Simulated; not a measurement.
**One shape, several levels: doublet [C4H8S2]+**

Aim: a comparison of 6 runs (UHF/3-21G, U-revPBE/6-31G*, UBLYP/6-31G*, USVWN5/6-31G*, UB3LYP/6-31G*, UMP2/6-31G*) of doublet [C4H8S2]+. 

The calculation is run with an electronic-structure code.

32 further runs of the same task are left out: 32 set aside as unsound or not needed. Runs told in other sessions of the task aren't counted.

## 1. The molecule

[C4H8S2]+: 14 atoms, total charge +1, spin state doublet. As SMILES of the parent species, `C1CSCSC1`. The coordinates come from a PBE0-D4/def2-TZVP relaxation. The six-membered ring is boat-like, not the chair, which as a rule lies lower. That shape belongs to the parent species and isn't relaxed for this state.

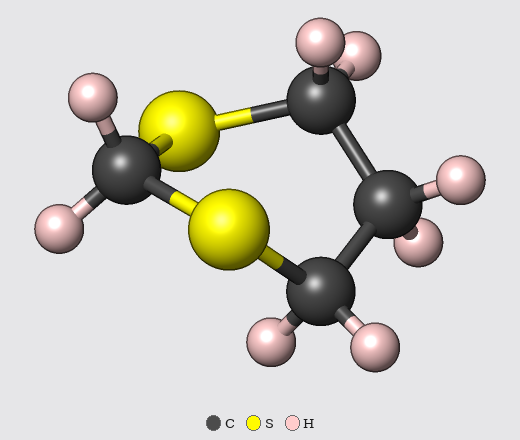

The structure, seen from a chosen angle (carbon dark grey, sulfur yellow, hydrogen pink).

## 2. The energy at UHF/3-21G (run 1)

The input, run.yaml:

```yaml
basis:
  gaussian:
    orbitals: 3-21G.json
crystal:
  periodic: [false, false, false]
  atoms:
    - symbol: C
      position_ang: [0.200700, 1.300440, 0.332340]
    - symbol: C
      position_ang: [-0.573850, 0.859700, -0.905910]
    - symbol: S
      position_ang: [0.162040, -0.585950, -1.695790]
    - symbol: C
      position_ang: [-0.284080, -1.847070, -0.472420]
    - symbol: S
      position_ang: [-0.446170, -1.239960, 1.227590]
    - symbol: C
      position_ang: [0.725270, 0.130620, 1.159440]
    - symbol: H
      position_ang: [-0.457220, 1.922660, 0.947630]
    - symbol: H
      position_ang: [1.051620, 1.921570, 0.034450]
    - symbol: H
      position_ang: [-0.586050, 1.643760, -1.664650]
    - symbol: H
      position_ang: [-1.610780, 0.626060, -0.660090]
    - symbol: H
      position_ang: [0.491120, -2.613000, -0.533970]
    - symbol: H
      position_ang: [-1.244620, -2.301280, -0.722250]
    - symbol: H
      position_ang: [0.903460, 0.426390, 2.194490]
    - symbol: H
      position_ang: [1.668560, -0.243920, 0.759150]
total_charge: 1
magnetization:
  spin_polarized: true
  initial_magnetization: 1
hamiltonian:
  xc: hf
accuracy: high
output: {orbitals: {seedname: orbitals}}
```

The basis set 3-21G is read from a file made from the Basis Set Exchange's data (not shown).

Started as:

```console
dft run run.yaml --threads 1 --pin off --max-ram 3480MiB --events-out events.jsonl --progress --plain --runs-dir runs
```

What it wrote:

```text
Warning: RAYON_NUM_THREADS=1 ignored (pool sized by the plan → 1); use --threads N
Functional definition: HF
  name "HF"
  exchange = exact_x
  correlation = 0
1993 factors; integrals over basis functions are off by at most 1.1e-8 eV
mean field evaluation 1: about -25740.9771 eV, gradient 1.9e1 eV
mean field evaluation 2: about -25741.6759 eV, gradient 1.9e1 eV
mean field evaluation 4: about -25743.6632 eV, gradient 2.3e0 eV
mean field evaluation 8: about -25743.7247 eV, gradient 4.0e-1 eV
mean field evaluation 16: about -25743.7387 eV, gradient 3.3e-2 eV
mean field evaluation 32: about -25744.1479 eV, gradient 2.3e-8 eV
mean field evaluation 64: about -25744.1466 eV, gradient 2.7e-5 eV
mean field -25744.14788074 eV, -946.0799846069 hartree, gradient 4.0e-8 eV, S^2 0.759693; 1 other end points of the search recorded, 0 dependent functions left out
reference -25744.14788074 eV, -946.0799846069 hartree; 32, 31 occupied and 46, 47 virtual orbitals, 1993 factors
Total energy: -25744.14788074 eV, -946.0799846069 hartree
```

It took 6.6 s on 1 thread of Arm Neoverse V1, shared host; peak memory 0.34 GiB.

## 3. The energy at U-revPBE/6-31G(d) (spherical functions) (run 2)

The input, job.yaml:

```yaml
crystal:
  periodic: [false, false, false]
  atoms:
    - {symbol: C, position_ang: [0.200700, 1.300440, 0.332340]}
    - {symbol: C, position_ang: [-0.573850, 0.859700, -0.905910]}
    - {symbol: S, position_ang: [0.162040, -0.585950, -1.695790]}
    - {symbol: C, position_ang: [-0.284080, -1.847070, -0.472420]}
    - {symbol: S, position_ang: [-0.446170, -1.239960, 1.227590]}
    - {symbol: C, position_ang: [0.725270, 0.130620, 1.159440]}
    - {symbol: H, position_ang: [-0.457220, 1.922660, 0.947630]}
    - {symbol: H, position_ang: [1.051620, 1.921570, 0.034450]}
    - {symbol: H, position_ang: [-0.586050, 1.643760, -1.664650]}
    - {symbol: H, position_ang: [-1.610780, 0.626060, -0.660090]}
    - {symbol: H, position_ang: [0.491120, -2.613000, -0.533970]}
    - {symbol: H, position_ang: [-1.244620, -2.301280, -0.722250]}
    - {symbol: H, position_ang: [0.903460, 0.426390, 2.194490]}
    - {symbol: H, position_ang: [1.668560, -0.243920, 0.759150]}
basis:
  gaussian:
    orbitals: 6-31G_st_-spherical.json
total_charge: 1
magnetization:
  spin_polarized: true
  initial_magnetization: 1
hamiltonian:
  xc: {name: revPBE}
accuracy: high
output: {orbitals: {seedname: orbitals}}
```

The basis set 6-31G* is read from a file made from the Basis Set Exchange's data (not shown).

Started as:

```console
dft run job.yaml --threads 1 --pin off --max-ram 3480MiB --events-out events.jsonl --progress --plain --runs-dir runs
```

What it wrote:

```text
Warning: RAYON_NUM_THREADS=1 ignored (pool sized by the plan → 1); use --threads N
Functional definition: revPBE
  name "revPBE"
  parameter kappa = 1.245
  parameter beta = 0.06672455060314922
  exchange = pbe_x(kappa = kappa, mu = beta*pi^2/3)
  correlation = pbe_c(beta = beta)
2727 factors; integrals over basis functions are off by at most 4.1e-9 eV
mean field evaluation 1: about -25917.8066 eV, gradient 5.9e1 eV
mean field evaluation 2: about -25868.1683 eV, gradient 1.1e2 eV
mean field evaluation 4: about -25934.4832 eV, gradient 1.0e1 eV
mean field evaluation 8: about -25935.0301 eV, gradient 2.3e-1 eV
mean field evaluation 16: about -25935.0069 eV, gradient 5.5e-4 eV
mean field evaluation 32: about -25934.4283 eV, gradient 2.6e-2 eV
mean field -25935.00685026 eV, -953.0939223682 hartree, gradient 7.0e-8 eV, S^2 0.751933; 2 other end points of the search recorded, 0 dependent functions left out
reference -25935.00685384 eV, -953.0939224997 hartree; 32, 31 occupied and 76, 77 virtual orbitals, 2727 factors
Total energy: -25935.00685384 eV, -953.0939224997 hartree
```

It took 35 s on 1 thread of Arm Neoverse V1, shared host; peak memory 0.46 GiB.

## 4. A single-point energy at UBLYP/6-31G(d) (spherical functions) (run 3)

The input, job.yaml:

```yaml
crystal:
  periodic: [false, false, false]
  atoms:
    - symbol: C
      position_ang: [0.200700, 1.300440, 0.332340]
    - symbol: C
      position_ang: [-0.573850, 0.859700, -0.905910]
    - symbol: S
      position_ang: [0.162040, -0.585950, -1.695790]
    - symbol: C
      position_ang: [-0.284080, -1.847070, -0.472420]
    - symbol: S
      position_ang: [-0.446170, -1.239960, 1.227590]
    - symbol: C
      position_ang: [0.725270, 0.130620, 1.159440]
    - symbol: H
      position_ang: [-0.457220, 1.922660, 0.947630]
    - symbol: H
      position_ang: [1.051620, 1.921570, 0.034450]
    - symbol: H
      position_ang: [-0.586050, 1.643760, -1.664650]
    - symbol: H
      position_ang: [-1.610780, 0.626060, -0.660090]
    - symbol: H
      position_ang: [0.491120, -2.613000, -0.533970]
    - symbol: H
      position_ang: [-1.244620, -2.301280, -0.722250]
    - symbol: H
      position_ang: [0.903460, 0.426390, 2.194490]
    - symbol: H
      position_ang: [1.668560, -0.243920, 0.759150]
basis:
  gaussian: {orbitals: 6-31G_st_-spherical.json}
total_charge: 1
magnetization: {spin_polarized: true, initial_magnetization: 1}
hamiltonian: {xc: {name: BLYP}}
accuracy: high
output: {orbitals: {seedname: orbitals}}
```

The basis set 6-31G* is read from a file made from the Basis Set Exchange's data (not shown).

Started as:

```console
dft run job.yaml --threads 1 --pin off --max-ram 3480MiB --events-out events.jsonl --progress --plain --runs-dir runs
```

What it wrote:

```text
Warning: RAYON_NUM_THREADS=1 ignored (pool sized by the plan → 1); use --threads N
Functional definition: BLYP
  name "BLYP"
  parameter beta = 0.0042
  parameter a = 0.04918
  parameter b = 0.132
  parameter c = 0.2533
  parameter d = 0.349
  exchange = b88_x(beta = beta)
  correlation = lyp_c(a = a, b = b, c = c, d = d)
2727 factors; integrals over basis functions are off by at most 4.1e-9 eV
mean field evaluation 1: about -25917.2543 eV, gradient 6.4e1 eV
mean field evaluation 2: about -25859.0388 eV, gradient 1.1e2 eV
mean field evaluation 4: about -25936.6243 eV, gradient 1.2e1 eV
mean field evaluation 8: about -25937.3344 eV, gradient 4.8e-1 eV
mean field evaluation 16: about -25937.3158 eV, gradient 5.8e-4 eV
mean field evaluation 32: about -25936.7379 eV, gradient 2.4e-2 eV
mean field -25937.31575167 eV, -953.1787729298 hartree, gradient 8.0e-8 eV, S^2 0.751809; 2 other end points of the search recorded, 0 dependent functions left out
reference -25937.31580354 eV, -953.1787748359 hartree; 32, 31 occupied and 76, 77 virtual orbitals, 2727 factors
Total energy: -25937.31580354 eV, -953.1787748359 hartree
```

It took 35 s on 1 thread of Arm Neoverse V1, shared host; peak memory 0.46 GiB.

Runs 4 to 5 aren't shown in full; the table further down has their settings and results.

## 5. The energy at UMP2/6-31G(d) (spherical functions) (run 6)

The input, job.yaml:

```yaml
crystal:
  periodic: [false, false, false]
  atoms:
    - {symbol: C, position_ang: [0.200700, 1.300440, 0.332340]}
    - {symbol: C, position_ang: [-0.573850, 0.859700, -0.905910]}
    - {symbol: S, position_ang: [0.162040, -0.585950, -1.695790]}
    - {symbol: C, position_ang: [-0.284080, -1.847070, -0.472420]}
    - {symbol: S, position_ang: [-0.446170, -1.239960, 1.227590]}
    - {symbol: C, position_ang: [0.725270, 0.130620, 1.159440]}
    - {symbol: H, position_ang: [-0.457220, 1.922660, 0.947630]}
    - {symbol: H, position_ang: [1.051620, 1.921570, 0.034450]}
    - {symbol: H, position_ang: [-0.586050, 1.643760, -1.664650]}
    - {symbol: H, position_ang: [-1.610780, 0.626060, -0.660090]}
    - {symbol: H, position_ang: [0.491120, -2.613000, -0.533970]}
    - {symbol: H, position_ang: [-1.244620, -2.301280, -0.722250]}
    - {symbol: H, position_ang: [0.903460, 0.426390, 2.194490]}
    - {symbol: H, position_ang: [1.668560, -0.243920, 0.759150]}
basis:
  gaussian: {orbitals: 6-31G_st_-spherical.json}
total_charge: 1
magnetization: {spin_polarized: true, initial_magnetization: 1}
correlation: {method: mp2, frozen_orbitals: {C: 1, H: 0, S: 5}}
accuracy: high
```

The basis set 6-31G* is read from a file made from the Basis Set Exchange's data (not shown).

Started as:

```console
dft run job.yaml --threads 1 --pin off --max-ram 3480MiB --events-out events.jsonl --progress --plain --runs-dir runs
```

What it wrote:

```text
Warning: RAYON_NUM_THREADS=1 ignored (pool sized by the plan → 1); use --threads N
Functional definition: HF
  name "HF"
  exchange = exact_x
  correlation = 0
2727 factors; integrals over basis functions are off by at most 4.1e-9 eV
mean field evaluation 1: about -25870.4321 eV, gradient 2.2e1 eV
mean field evaluation 2: about -25870.4369 eV, gradient 2.2e1 eV
mean field evaluation 4: about -25873.5645 eV, gradient 3.1e0 eV
mean field evaluation 8: about -25873.6710 eV, gradient 2.7e-1 eV
mean field evaluation 16: about -25873.6773 eV, gradient 1.0e-2 eV
mean field evaluation 32: about -25874.1116 eV, gradient 1.4e-2 eV
mean field -25874.11283949 eV, -950.8561087477 hartree, gradient 2.3e-8 eV, S^2 0.763988; 2 other end points of the search recorded, 0 dependent functions left out
14 core orbitals not correlated: weight in the atoms' cores, before any rotation towards them, 1.000 or more for the frozen orbitals, at most 0.000 for the correlated occupied ones
reference -25874.11283949 eV, -950.8561087477 hartree; 18, 17 occupied and 76, 77 virtual orbitals, 2727 factors
second order -20.08447278 eV of doubles, -0.00000000 eV of singles
Total energy: -25894.19731227 eV, -951.5941995087 hartree
```

Wall time 22 s (1 thread of Arm Neoverse V1, shared host); peak memory 0.56 GiB.

## 6. The series

```tsv
run	level	Cartesian functions	frozen core orbitals	energy (Eh)	HOMO energy (eV)	LUMO energy (eV)	⟨S²⟩	wall time
1	UHF/3-21G	no	–	-946.079985	-14.37	-6.54	0.760	6.6 s
2	U-revPBE/6-31G* (spherical functions)	no	–	-953.093922	-11.14	-10.56	0.752	35 s
3	UBLYP/6-31G* (spherical functions)	no	–	-953.178775	-11.02	-10.44	0.752	35 s
4	USVWN5/6-31G* (spherical functions)	no	–	-949.072838	-11.26	-10.74	0.751	18 s
5	UB3LYP/6-31G* (Cartesian functions)	yes	–	-953.317973	-11.81	-10.22	0.754	35 s
6	UMP2/6-31G* (spherical functions)	no	14	-951.594200	–	–	0.764	22 s
```

## 7. Outcome

```
                                           quantity          value
                                run 6: total energy  -951.59420 Eh
run 6: correlation energy (14 core orbitals frozen)     -738.1 mEh
           run 6: ⟨S²⟩ of the reference determinant          0.764
```

What this shows: Totals of different functionals can't be ranked against each other. All runs together took 2.5 min, the longest 35 s.
